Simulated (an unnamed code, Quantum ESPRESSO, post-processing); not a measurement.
# Screening and band shifts of bismuthene, 1 layer, part 5 of 5

Aim: how bismuthene, 1 layer screens a field along its normal, and what the field does to its bands.

Quantum ESPRESSO 7.5; plane-wave DFT, PBE, GBRV ultrasoft pseudopotentials; geometry and cross-check by the unnamed code with PAW datasets.

So far. Step 13 (Band structure: field 0.3 V/Å): Along this path the valence top lies at Γ and the conduction bottom at Γ. Step 14 (Density by pp.x): The density integrates to 30.000 electrons, as the 30 of the input ask.

### 16. Charge moved by a field of 0.2 V/Å

Read from the output:

```
largest charge moved across a plane : 0.001167 e/Å²
dipole step                         : -0.9529 eV
```

Planar mean against z:

| z (Å) | planar mean (e/Å³) |
| --- | --- |
| 1 | 3.5e-8 |
| 2 | 2.1e-7 |
| 3 | 1.3e-6 |
| 4 | 7.5e-6 |
| 5 | 4.1e-5 |
| 6 | 1.9e-4 |
| 7 | 5.9e-4 |
| 8 | 2.4e-4 |
| 9 | 5.4e-5 |
| 10 | -1.4e-4 |
| 11 | -4.2e-4 |
| 12 | -4.7e-4 |
| 13 | -1.2e-4 |
| 14 | -2.1e-5 |
| 15 | -3.0e-6 |
| 16 | -4.1e-7 |
| 17 | -5.3e-8 |

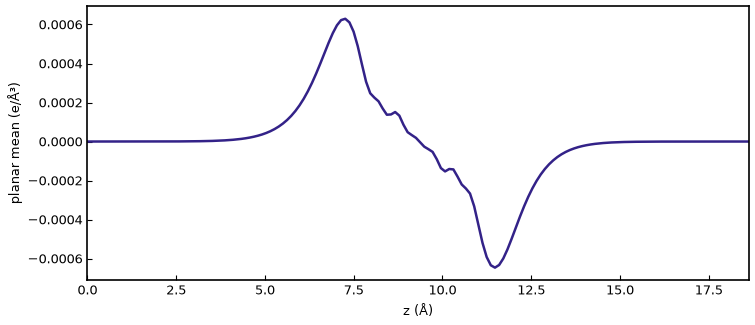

Planar mean against z.

Running integral, electrons below z against z:

| z (Å) | running integral, electrons below z (e/Å²) |
| --- | --- |
| 0 | 0 |
| 2 | 1.3e-7 |
| 4 | 4.6e-6 |
| 6 | 1.4e-4 |
| 8 | 0.00102 |
| 10 | 0.00112 |
| 12 | 3.1e-4 |
| 14 | 9.7e-6 |
| 16 | 1.7e-7 |
| 18 | 0 |

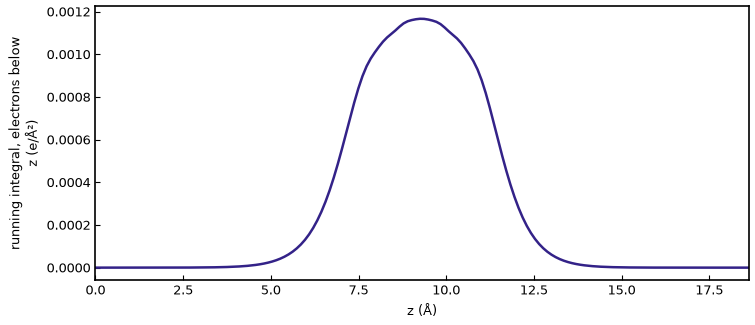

Running integral, electrons below z against z.

### 17. Polarisability from the dipole between 0 and 0.1 V/A

Read from the output:

```
change of slope in the vacuum : 0.09996 eV/Å
polarisability a cell         : 6.202 Å³
sheet polarisability 4πα/A    : 4.759 Å
```

The change of the potential energy, second field less first by z:

| z (Å) | change of the potential energy, second field less first (eV) |
| --- | --- |
| 0 | -0.348 |
| 1 | -0.598 |
| 2 | -0.498 |
| 3 | -0.398 |
| 4 | -0.298 |
| 5 | -0.199 |
| 6 | -0.104 |
| 7 | -0.0287 |
| 8 | 5.0e-4 |
| 9 | 0.00188 |
| 10 | -0.00271 |
| 11 | 0.00322 |
| 12 | 0.0463 |
| 13 | 0.130 |
| 14 | 0.227 |
| 15 | 0.327 |
| 16 | 0.427 |
| 17 | 0.527 |
| 18 | 0.627 |

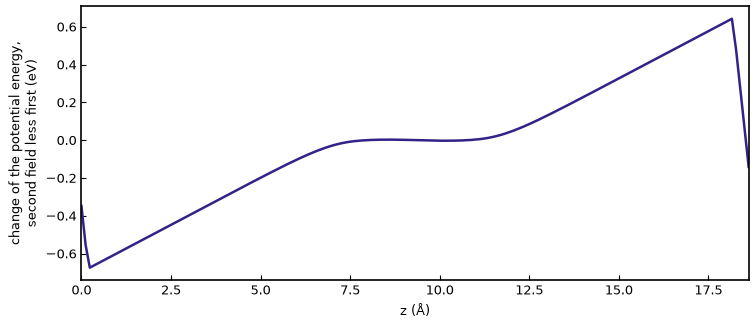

Change of the potential energy, second field less first, plotted against z.

### 18. Dipole against field

Table of dipole along the normal, dipole moment by applied field:

| applied field (V/Å) | dipole along the normal, dipole moment (e·Å) |
| --- | --- |
| 0.000 | 2.1e-5 |
| 0.100 | 0.0431 |
| 0.200 | 0.0863 |
| 0.300 | 0.130 |

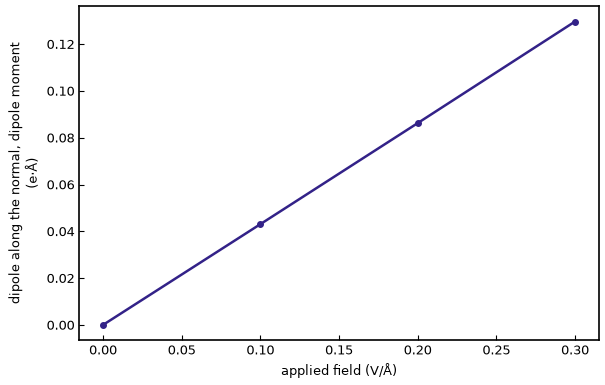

Dipole along the normal, dipole moment against applied field.

### 19. Cross-check with the unnamed code: field 0.1 V/Å

A second code with its own PAW datasets, on the same atoms.

Level of this step: plane-wave DFT, PBE, unnamed-code PAW (unnamed code).

Contents of input.yaml:

```yaml
crystal:
  lattice:
    - [4.3487713728, 0.0, 0.0]
    - [-2.1743856864, 3.7661464841, 0.0]
    - [0.0, 0.0, 18.74]
  atoms:
    - { symbol: Bi, position: [0.6666666667, 0.3333333333, 0.4541141825] }
    - { symbol: Bi, position: [0.3333333333, 0.6666666667, 0.5458858175] }
kpoints:
  mp_grid: { grid: [6, 6, 1] }
hamiltonian:
  xc: pbe
scf:
  occupations: { method: fermi_dirac, width: 0.054 }
  convergence: { dr2_threshold: 1.0e-09 }
efield:
  axis: 3
  dipole_correction: true
  ramp_position: 0.97
  ramp_width: 0.04
  amplitude: 0.1
output:
  write_potential: true
  write_density: true
  volumetric_format: npy
```

On the command line:

```
$ dft run input.yaml --threads 4 --pin off --max-ram 8192MiB --backend cpu --events-out ev --progress --plain --runs-dir out
```

Numbers of over 12 decimals in the logs are rounded to 6 here.

The log of the run:

```text
[...]
Crystal: 2 atoms, lattice volume = 306.926 Å³
Basis set: ecut = 420 eV, 6033 PW (Γ)
Bands: 19, of which v1, the nominal top of the filled ones, is band 15 counted from 1 (14 counted from 0)
Symmetry: 6 space group operations
k-points: 7 of 36 (time reversal used)
[...]
SCF iter   9: F=-24792.865787 eV  HF=-24792.865787 eV  |F-HF|=3.17e-10  |Δ(HF+E_count)|=   1.93e-8  Δρ=5.16e-7  dr2=8.58e-10  ethr=3.33e-12  p=0.043 e·Å  D=2.54e-2 V/Å  ΔV_dip=-0.48 eV  dr2_dipole=1.39e-11  V_vac-E_F(+/−)=4.46/3.20 eV  ⟨swp⟩=3.3  Hψ=535  notcnv=0
SCF 1 converged in 9 iterations: F = -24792.865787 eV  dr2 = 8.58e-10
[...]
SCF converged after 9 iterations
Free energy (F): -24792.865787 eV
[...]
Internal energy: -24792.865525 eV  (E = F + TS)
E sigma→0 (E₀):  -24792.865656 eV
Entropy (-TS):   -0.000262 eV (-0.131 meV/atom)
Fermi energy:    -0.711147 eV
Dipole field:    D = 0.025405 V/Å  (p = 0.043091 e·Å, saw-weighted, corrected)
Work function:   not extracted (applied field tilts the vacuum); planar V_es + V_field profile in the machine report
[...]
--- Band table (eV; the first three rows and the last of 7) ---
  k-point 0: bands = [... 11 lower, -9.3998, -1.7483, -1.0172, -1.0172, -0.4426, 1.5479, 1.5479, 2.5375]
  k-point 1: bands = [... 11 lower, -9.5110, -2.6892, -1.7188, -1.5027, 0.2682, 1.4387, 1.9339, 2.8839]
  k-point 2: bands = [... 11 lower, -9.9844, -3.8233, -2.1674, -2.1641, -0.0008, 1.6878, 2.2040, 3.5824]
  k-point 6: bands = [... 11 lower, -11.1311, -4.1479, -2.9593, -2.9537, 0.4171, 2.0400, 2.0491, 5.0561]
```

Elapsed: 1.3 s, on 4 threads of Arm Neoverse V2, shared host; peak memory 0.46 GiB; 4.6 s of CPU time.

This step gave:

* free energy: -24792.8658 eV
* energy at zero smearing: -24792.8657 eV
* Fermi energy: -0.7111 eV
* gap by band count: 0.5747 eV
* dipole along the normal: 0.04309 e·Å

At 0.1 V/Å the unnamed code's dipole is 0.0431 e Å against 0.0431 from pw.x.

### 20. The same in the unnamed code: field -0.1 V/Å

input.yaml, as its differences from the input of step 19:

```diff
@@ -20,3 +20,3 @@
   ramp_width: 0.04
-  amplitude: 0.1
+  amplitude: -0.1
 output:
```

The log of the run:

```text
[...]
Crystal: 2 atoms, lattice volume = 306.926 Å³
Basis set: ecut = 420 eV, 6033 PW (Γ)
Bands: 19, of which v1, the nominal top of the filled ones, is band 15 counted from 1 (14 counted from 0)
Symmetry: 6 space group operations
k-points: 7 of 36 (time reversal used)
[...]
--- Band table (eV; the first three rows and the last of 7) ---
  k-point 0: bands = [... 11 lower, -9.4277, -1.7763, -1.0452, -1.0452, -0.4705, 1.5199, 1.5199, 2.5217]
  k-point 1: bands = [... 11 lower, -9.5389, -2.7171, -1.7467, -1.5307, 0.2402, 1.4107, 1.9059, 2.8694]
  k-point 2: bands = [... 11 lower, -10.0124, -3.8512, -2.1953, -2.1921, -0.0287, 1.6599, 2.1761, 3.5602]
  k-point 6: bands = [... 11 lower, -11.1590, -4.1758, -2.9872, -2.9816, 0.3891, 2.0120, 2.0211, 5.0286]
[key lines of the parts left out:]
SCF converged after 9 iterations
Free energy (F): -24792.865788 eV
Fermi energy:    -0.739103 eV
Dipole field:    D = -0.025407 V/Å  (p = -0.043095 e·Å, saw-weighted, corrected)
```

It took 1.3 s on 4 threads; peak memory 0.46 GiB; 4.7 s of CPU time.

Numbers from this step:

```
Fermi energy            : -0.7391 eV
dipole along the normal : -0.04309 e·Å
```

### 21. Dipole against field, the unnamed code

The dipole along the normal, dipole moment by applied field:

| applied field (V/Å) | dipole along the normal, dipole moment (e·Å) |
| --- | --- |
| -0.1000 | -0.0431 |
| 0.0000 | 1.7e-5 |
| 0.1000 | 0.0431 |

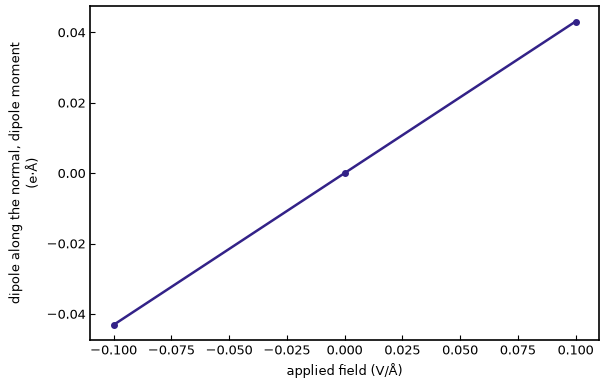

Dipole along the normal, dipole moment, plotted against applied field.

### 22. Self-consistent run, with K_POINTS = [8, 8, 1], smearing = mv and degauss = 0.05

A sensitivity test on the input.

Level of this step: plane-wave DFT, PBE, GBRV ultrasoft pseudopotentials (Quantum ESPRESSO 7.5).

Contents of f1.w0.in:

```
&control
  prefix = 'f1.w0'
  outdir = './out'
  pseudo_dir = './pseudo'
  calculation = 'scf'
  tprnfor = .true.
  tefield = .true.
  dipfield = .true.
/
&system
  ibrav = 0
  nat = 2
  ntyp = 1
  ecutwfc = 40
  ecutrho = 200
  occupations = 'smearing'
  smearing = 'mv'
  degauss = 0.05
  edir = 3
  emaxpos = 0.97
  eopreg = 0.04
  eamp = 0.00194469
/
&electrons
  conv_thr = 1e-09
  mixing_beta = 0.4
  electron_maxstep = 120
  mixing_mode = 'plain'
/
ATOMIC_SPECIES
  Bi  208.9804  bi_pbe_v1.uspp.F.UPF
CELL_PARAMETERS angstrom
  4.34877137279949 -0.00000000000000 0.00000000000000
  -2.17438568639975 3.76614648409489 -0.00000000000000
  0.00000000000000 0.00000000000000 18.74000000000000
ATOMIC_POSITIONS crystal
  Bi  0.666666666667 0.333333333333 0.454114182466
  Bi  0.333333333333 0.666666666667 0.545885817534
K_POINTS automatic
  8 8 1 0 0 0
```

On the command line:

```
$ OMP_NUM_THREADS=1 mpirun -n 4 pw.x -nk 4 -in f1.w0.in > f1.w0.out
```

The log of the run:

```text
[banner, memory and clock lines left out]
Program PWSCF v.7.5 starts
[citation notice left out]

[...]
bravais-lattice index     =            0
     lattice parameter (alat)  =       8.2180  a.u.
     unit-cell volume          =    2071.2378 (a.u.)^3
     number of atoms/cell      =            2
     number of atomic types    =            1
     number of electrons       =        30.00
     number of Kohn-Sham states=           19
     kinetic-energy cutoff     =      40.0000  Ry
     charge density cutoff     =     200.0000  Ry
     scf convergence threshold =      1.0E-09
     mixing beta               =       0.4000
     number of iterations used =            8  plain     mixing
     Exchange-correlation= SLA  PW   PBE  PBE
                           (   1   4   3   4   0   0   0)

[...]
PseudoPot. # 1 for Bi read from file:
     ./pseudo/bi_pbe_v1.uspp.F.UPF
     Pseudo is Ultrasoft + core correction, Zval = 15.0
     Generated by new atomic code, or converted to UPF format
     Using radial grid of  899 points,  6 beta functions with:
                l(1) =   0
                l(2) =   0
                l(3) =   1
                l(4) =   1
                l(5) =   2
                l(6) =   2
     Q(r) pseudized with  6 coefficients,  rinner =    1.000   1.000   1.000
                                                       1.000   1.000

     atomic species   valence    mass     pseudopotential
     Bi               15.00   208.98040     Bi( 1.00)

     No symmetry found

[...]
number of k points=    34  Marzari-Vanderbilt smearing, width (Ry)=  0.0500
[...]
Dense  grid:    98949 G-vectors     FFT dimensions: (  40,  40, 160)

     Smooth grid:    70907 G-vectors     FFT dimensions: (  36,  36, 144)

     Check: negative core charge=   -0.000006

     Initial potential from superposition of free atoms

     starting charge      27.9999, renormalised to      30.0000

     negative rho (up, down):  9.056E-02 0.000E+00

     Adding external electric field

     Computed dipole along edir(3) :
        Dipole                0.0000 Ry au,          0.0000 Debye
        Dipole field          0.0000 Ry au,

        E field amplitude [Ha a.u.]:  1.9447E-03
        Potential amp.        0.1322 Ry
        Total length         33.9969 bohr

     Starting wfcs are   18 randomized atomic wfcs +    1 random wfcs

     Self-consistent Calculation

     iteration #  1     ecut=    40.00 Ry     beta= 0.40
     Davidson diagonalization with overlap
     ethr =  1.00E-02,  avg # of iterations =  8.3

     negative rho (up, down):  8.345E-02 0.000E+00

     Adding external electric field

     Computed dipole along edir(3) :
        Dipole                0.4170 Ry au,          1.0598 Debye
        Dipole field          0.0025 Ry au,

        E field amplitude [Ha a.u.]:  1.9447E-03
        Potential amp.       -0.0398 Ry
        Total length         33.9969 bohr

     total energy              =    -370.37947545 Ry
     estimated scf accuracy    <       1.49577169 Ry

     iteration #  2     ecut=    40.00 Ry     beta= 0.40
[...]
negative rho (up, down):  8.417E-02 0.000E+00

[...]
Dipole               -0.5941 Ry au,         -1.5101 Debye
[...]
E field amplitude [Ha a.u.]:  1.9447E-03
[...]
total energy              =    -370.42568481 Ry
     estimated scf accuracy    <       0.28098766 Ry

     iteration #  3     ecut=    40.00 Ry     beta= 0.40
[...]
Minimization algorithm failed to find Fermi energy: reverting to bisection
     Possible cause: smearing is larger than the electronic band-gap.

     negative rho (up, down):  8.472E-02 0.000E+00

[...]
Dipole                0.1174 Ry au,          0.2983 Debye
[...]
E field amplitude [Ha a.u.]:  1.9447E-03
[...]
total energy              =    -370.41355351 Ry
     estimated scf accuracy    <       1.10807053 Ry

     iteration #  4     ecut=    40.00 Ry     beta= 0.40
[...]
negative rho (up, down):  8.657E-02 0.000E+00

[...]
Dipole                0.1030 Ry au,          0.2618 Debye
[...]
E field amplitude [Ha a.u.]:  1.9447E-03
[...]
total energy              =    -370.52206808 Ry
     estimated scf accuracy    <       0.00685897 Ry

     iteration #  5     ecut=    40.00 Ry     beta= 0.40
[...]
negative rho (up, down):  8.732E-02 0.000E+00

[...]
Dipole                0.0783 Ry au,          0.1991 Debye
[...]
E field amplitude [Ha a.u.]:  1.9447E-03
[...]
total energy              =    -370.52318738 Ry
     estimated scf accuracy    <       0.00133116 Ry

     iteration #  6     ecut=    40.00 Ry     beta= 0.40
[...]
negative rho (up, down):  8.792E-02 0.000E+00

[...]
Dipole                0.0791 Ry au,          0.2011 Debye
[...]
E field amplitude [Ha a.u.]:  1.9447E-03
[...]
total energy              =    -370.52333205 Ry
     estimated scf accuracy    <       0.00017084 Ry

[...]
iteration #  9     ecut=    40.00 Ry     beta= 0.40
[...]
negative rho (up, down):  8.790E-02 0.000E+00

[...]
Dipole                0.0813 Ry au,          0.2066 Debye
[...]
E field amplitude [Ha a.u.]:  1.9447E-03
[...]
total energy              =    -370.52336169 Ry
     estimated scf accuracy    <       0.00000107 Ry

     iteration # 10     ecut=    40.00 Ry     beta= 0.40
[...]
negative rho (up, down):  8.790E-02 0.000E+00

[...]
Dipole                0.0812 Ry au,          0.2065 Debye
[...]
E field amplitude [Ha a.u.]:  1.9447E-03
[...]
total energy              =    -370.52336187 Ry
     estimated scf accuracy    <       0.00000002 Ry

     iteration # 11     ecut=    40.00 Ry     beta= 0.40
[...]
negative rho (up, down):  8.789E-02 0.000E+00

[...]
Dipole                0.0813 Ry au,          0.2067 Debye
[...]
E field amplitude [Ha a.u.]:  1.9447E-03
[...]
total energy              =    -370.52336189 Ry
     estimated scf accuracy    <       0.00000001 Ry

     iteration # 12     ecut=    40.00 Ry     beta= 0.40
[...]
negative rho (up, down):  8.789E-02 0.000E+00

[...]
Dipole                0.0814 Ry au,          0.2070 Debye
[...]
E field amplitude [Ha a.u.]:  1.9447E-03
[...]
End of self-consistent calculation

          k = 0.0000 0.0000 0.0000 (  8885 PWs)   bands (ev):

   -23.6330 -23.6330 -23.5092 -23.5092 -23.4746 -23.3343 -23.3343 -23.3077
   -23.2201 -23.2201 -13.3534  -9.4370  -1.7464  -1.0507  -1.0507  -0.4849
     1.5232   1.5232   2.4166

          k = 0.0000 0.1443 0.0000 (  8855 PWs)   bands (ev):

   -23.6309 -23.6206 -23.5084 -23.5011 -23.4698 -23.3396 -23.3355 -23.3104
   -23.2361 -23.2210 -13.2162  -9.4970  -2.2899  -1.7165  -1.3557   0.3560
     1.2075   1.7813   2.6187

[...]
the Fermi energy is    -1.1591 ev

!    total energy              =    -370.52336188 Ry
     estimated scf accuracy    <          6.3E-10 Ry
     smearing contrib. (-TS)   =       0.01501221 Ry
     internal energy E=F+TS    =    -370.53837409 Ry

     The total energy is F=E-TS. E is the sum of the following terms:
     one-electron contribution =    -873.72893096 Ry
     hartree contribution      =     443.42803546 Ry
     xc contribution           =    -129.17663018 Ry
     ewald contribution        =     188.93942804 Ry
     electric field correction =      -0.00027646 Ry

     convergence has been achieved in  12 iterations

     negative rho (up, down):  8.789E-02 0.000E+00

     Forces acting on atoms (cartesian axes, Ry/au):

     atom    1 type  1   force =    -0.00000048    0.00000022   -0.00590279
     atom    2 type  1   force =     0.00000048   -0.00000022    0.00590279

     Total force =     0.008348     Total SCF correction =     0.000139

[...]
```

The changed values were drawn from a wide range, not chosen for quality; the comparison shows what they did here together.

Beside the run it was changed from:

| quantity | this run | unchanged run | difference |
| --- | --- | --- | --- |
| dipole along the normal (e·Å) | 0.04310 | 0.04308 | 2.1e-5 |
| free energy (eV) | -5041.227 | -5041.283 | 0.056 |
| SCF iterations | 12 | 9 |  |

The free energy moves by +28 meV an atom.

This run starts from superposed atoms, the unchanged one from a saved density, so their iteration counts don't compare.

The physical values in this table stay within 0.05 %.

### 23. The arithmetic

α = Δp/E = (0.04308 − (0.00002)) e Å / 0.1 V/Å = 0.4305 e Å²/V; times e/(4πε₀) = 14.40 V Å this is 6.200 Å³. With A = 16.378 Å², 4πα/A = 4.757 Å.

### 24. Outcome

```
polarisability along the normal, a cell    : 6.20 Å³
sheet polarisability 4πα/A                 : 4.76 Å
dipole without a field                     : 0 e·Å
Kohn-Sham ionisation potential, upper face : 4.19 eV
gap along the path at 0 V/Å                : 0.56 eV
gap along the path at 0.2 V/Å              : 0.56 eV
gap along the path at 0.3 V/Å              : 0.56 eV
```

In words: The sheet answers a field with a polarisability of 6.20 Å³ a cell, or 4πα/A = 4.76 Å (PBE, GBRV ultrasoft). In pw.x the dipole follows the field linearly over the range tried. A perfect conductor 4.76 Å thick would screen alike; the outer atoms lie 1.72 Å apart. At 0.1 V/Å the sheet takes 0.476 eV off the potential drop. At 0.2 V/Å the gap along the path is unchanged within 0.01 eV. Quantum ESPRESSO and the unnamed code give 6.202 and 6.205 Å³ for the polarisability (pw.x from 0 and 0.1 V/Å, the unnamed code from ±0.1 V/Å), which agree. The ions stay at their zero-field places, so this is the electrons' response alone. Semilocal gaps are too small, and in strong fields empty levels can belong to the vacuum. Spin-orbit coupling is left out; depending on the atoms that carry the levels of interest, it can split and shift them by tenths of an eV to an eV or more.

[Logs are printed without paths, hosts, clocks, repeated set-up lines and the standing remarks that a program may print on its own settings, such as how far it seeks lower states.]

[Hosts, paths, dates, database ids (printed as entryN), source tags and the programs' standing remarks are cut or masked in the printed files.]

[Maps of the electrostatic potential energy from the unnamed code leave out the sawtooth potential of an applied field or a dipole correction, so their vacuum need not be flat; planar profiles and work functions include it.]
